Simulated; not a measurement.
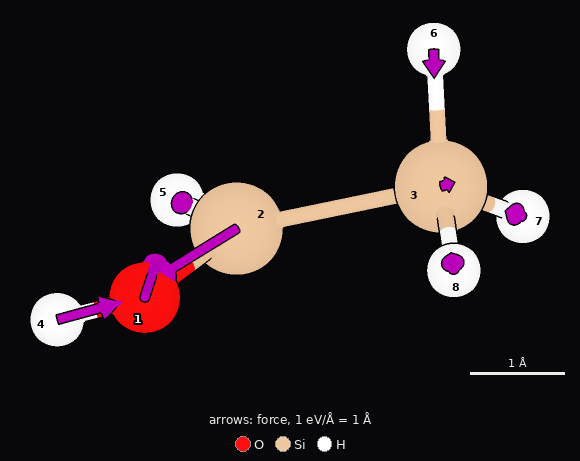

Starting geometry of Si₂H₅O (charge +1) with the computed forces as purple arrows. Style: ball-and-stick. Shown from a free direction.

Level of theory: RKS PBE0-D4/def2-TZVP. (force threshold 0.005 eV/Å; at most 200 steps)

> What follows when this structure is relaxed?

It isn't relaxed: the largest force vector, on Si2, is 1.26 eV/Å. The final displacements have little in common with the starting forces (cosine between the two patterns 0.13). After 19 accepted moves (23 points after the start) the energy has fallen by 1.13 kcal/mol. The largest force component goes from 1.2 to 0.0049 eV/Å. The line search rejected the trial steps at points 6, 9, 11, 20 of the run, counted from 0. The forces were under the threshold at step 8 (counted from 0), but the run went on from there. The atom that moves furthest after the best rigid fit is H5 (0.29 Å). By element the largest moves are H 0.29 Å, O 0.17 Å, Si 0.08 Å. Some distances before and after: O1–Si2 1.625 → 1.585 Å, Si2–H5 1.502 → 1.483 Å, Si3–H8 1.494 → 1.476 Å, O1–H4 0.981 → 0.965 Å. Among the angles between lasting bonds that change: Si2–O1–H4 124.5° → 126.6°, O1–Si2–Si3 115.1° → 117.1°. The run took of the order of 70 core-seconds on a shared host.

Hardware used: 2 threads of Intel Xeon at 2.3 GHz. The machine was shared, and the program was a development build.
